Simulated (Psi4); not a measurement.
## Run report: SnNH$_{4}$Cl (charge +1), single-point calculation

SnNH$_{4}$Cl, charge +1, multiplicity 2, computed with MP2/def2-SVP, UHF (Psi4 1.11).

The run did not end well. The geometry is that of the parent species in another charge or spin state. The geometry comes from this level: PBE0-D4/def2-TZVP.

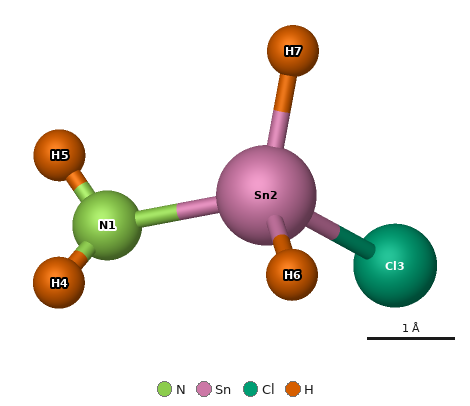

*The structure as given in the input (ball-and-stick view, seen at a tilt; atoms are numbered from 1 in the order of the input). Sticks mark near contacts.*

**Input (run.py)**
```python
import psi4

psi4.set_memory(1600000000)
psi4.set_num_threads(1)
psi4.core.set_output_file('clh4nsn.out', False)

mol = psi4.geometry("""
1 2
N     -0.972800    -0.020100    -0.835200
Sn     0.562300     0.041400     0.449100
Cl     0.846400    -2.133500     1.251000
H     -1.803500     0.485500    -0.566500
H     -0.756400     0.165200    -1.803000
H      0.172800     0.976800     1.814600
H      2.012400     0.416800    -0.355700
units angstrom
symmetry c1
""")

psi4.set_options({
    'basis': 'def2-SVP',
    'reference': 'uhf',
    'puream': True,
    'scf_type': 'cd',
    'num_frozen_docc': 10,
    'cholesky_tolerance': 1e-05,
    'maxiter': 100,
})

result = psi4.energy("mp2", molecule=mol)
print(f'mp2 energy: {result:.10f} Eh')
```

Run on 1 thread of Intel Xeon (Granite Rapids), 16 GiB of memory available, shared host.

Launch command:
```bash
python run.py
```

**Log**
```
=> Loading Basis Set <=

    Name: DEF2-SVP
    Role: ORBITAL
    Keyword: BASIS

    !!!  WARNING: ECP capability is in beta. Please check occupations closely.  !!!

         ---------------------------------------------------------
                                   SCF
                              UHF Reference
                        1 Threads,   1525 MiB Core
         ---------------------------------------------------------

  ==> Geometry <==

    Molecular point group: c1
    Full point group: C1

    Geometry (in Angstrom), charge = 1, multiplicity = 2:

       Center              X                  Y                   Z               Mass
    ------------   -----------------  -----------------  -----------------  -----------------
         N           -1.452940058077     0.372387741616    -1.326688447404    14.003074004430
         SN           0.082159941923     0.433887741616    -0.042388447404   119.902201630000
         CL           0.366259941923    -1.741012258384     0.759511552596    34.968852682000
         H           -2.283640058077     0.877987741616    -1.057988447404     1.007825032230
         H           -1.236540058077     0.557687741616    -2.294488447404     1.007825032230
         H           -0.307340058077     1.369287741616     1.323111552596     1.007825032230
         H            1.532259941923     0.809287741616    -0.847188447404     1.007825032230

  Running in c1 symmetry.

  Rotational constants: A =      0.30623  B =      0.09212  C =      0.07432 [cm^-1]
  Rotational constants: A =   9180.52776  B =   2761.82448  C =   2228.17106 [MHz]
  Nuclear repulsion =  186.923705781262044

  Charge       = 1
  Multiplicity = 2
  Electrons    = 49
  Nalpha       = 25
  Nbeta        = 24

  ==> Algorithm <==

  SCF Algorithm Type is CD.
  DIIS enabled.
  MOM disabled.
  Fractional occupation disabled.
  Guess Type is SAD.
  Energy threshold   = 1.00e-08
  Density threshold  = 1.00e-08
  Integral threshold = 1.00e-12

  ==> Primary Basis <==

  Basis Set: DEF2-SVP
    Blend: DEF2-SVP
    Number of shells: 36
    Number of basis functions: 78
    Number of Cartesian functions: 82
    Spherical Harmonics?: true
    Max angular momentum: 2

  Core potential: DEF2-SVP
    Number of shells: 4
    Number of ECP primitives: 18
    Number of ECP core electrons: 28
    Max angular momentum: 3

  ==> Integral Setup <==

  ==> CDJK: Cholesky-decomposed J/K Matrices <==

    J tasked:                     Yes
    K tasked:                     Yes
    wK tasked:                     No
    Integrals threads:              1
    Memory [MiB]:                1144
    Algorithm:                   Core
    Integral Cache:              NONE
    Schwarz Cutoff:             1E-12
    Cholesky tolerance:      1.00E-05
    No. Cholesky vectors:         476

  Minimum eigenvalue in the overlap matrix is 2.1015194673E-02.
  Reciprocal condition number of the overlap matrix is 4.5552784424E-03.
    Using symmetric orthogonalization.

  ==> Pre-Iterations <==

  SCF Guess: Superposition of Atomic Densities via on-the-fly atomic UHF (no occupation information).

   -------------------------
    Irrep   Nso     Nmo
   -------------------------
     A         78      78
   -------------------------
    Total      78      78
   -------------------------

  ==> Iterations <==

                        Total Energy        Delta E     RMS |[F,P]|

   @UHF iter SAD:  -727.33291458054714   -7.27333e+02   0.00000e+00
   @UHF iter   1:  -728.90660862706045   -1.57369e+00   6.38656e-03 DIIS/ADIIS
   @UHF iter   2:  -729.00156666495275   -9.49580e-02   4.36823e-03 DIIS/ADIIS
   @UHF iter   3:  -729.05763165192695   -5.60650e-02   7.01022e-04 DIIS/ADIIS
   @UHF iter   4:  -729.06534037810059   -7.70873e-03   4.60289e-04 DIIS/ADIIS
   @UHF iter   5:  -729.07266762380107   -7.32725e-03   4.78849e-04 DIIS/ADIIS
   @UHF iter   6:  -729.07321617977982   -5.48556e-04   4.77410e-04 DIIS/ADIIS
   @UHF iter   7:  -729.07866070299065   -5.44452e-03   4.96606e-04 DIIS/ADIIS
   @UHF iter   8:  -729.07079023756103    7.87047e-03   4.59693e-04 DIIS/ADIIS
   @UHF iter   9:  -729.03287602645264    3.79142e-02   1.72241e-03 DIIS/ADIIS
[... 81 lines of further cycles ...]
   @UHF iter  91:  -729.04987265499108    7.06070e-05   3.30390e-04 DIIS/ADIIS
   @UHF iter  92:  -729.05039323938843   -5.20584e-04   3.11677e-04 DIIS/ADIIS
   @UHF iter  93:  -729.05047692546157   -8.36861e-05   3.29811e-04 DIIS/ADIIS
   @UHF iter  94:  -729.05152998096673   -1.05306e-03   2.91017e-04 DIIS/ADIIS
   @UHF iter  95:  -729.04977177560613    1.75821e-03   3.36175e-04 DIIS/ADIIS
   @UHF iter  96:  -729.05231170055242   -2.53992e-03   3.12845e-04 DIIS/ADIIS
   @UHF iter  97:  -729.05344752859401   -1.13583e-03   3.20775e-04 DIIS/ADIIS
   @UHF iter  98:  -729.05103764498847    2.40988e-03   3.58235e-04 DIIS/ADIIS
   @UHF iter  99:  -729.05643188716090   -5.39424e-03   3.55484e-04 DIIS/ADIIS
   @UHF iter 100:  -729.05514189183089    1.29000e-03   3.25004e-04 DIIS/ADIIS

PsiException: Could not converge SCF iterations in 100 iterations.

  Failed to converge.
```

**Standard output**
```
psi4.driver.p4util.exceptions.SCFConvergenceError: Could not converge SCF iterations in 100 iterations.
```

**Outcome**

| quantity | value |
| --- | --- |
| outcome | not converged |
| wall time | 7.2 s |
| peak memory | 0.21 GiB |

**Diagnosis**

The run did not converge: “psi4.driver.p4util.exceptions.SCFConvergenceError: Could not converge SCF iterations in 100 iterations.” Its last values are not results.
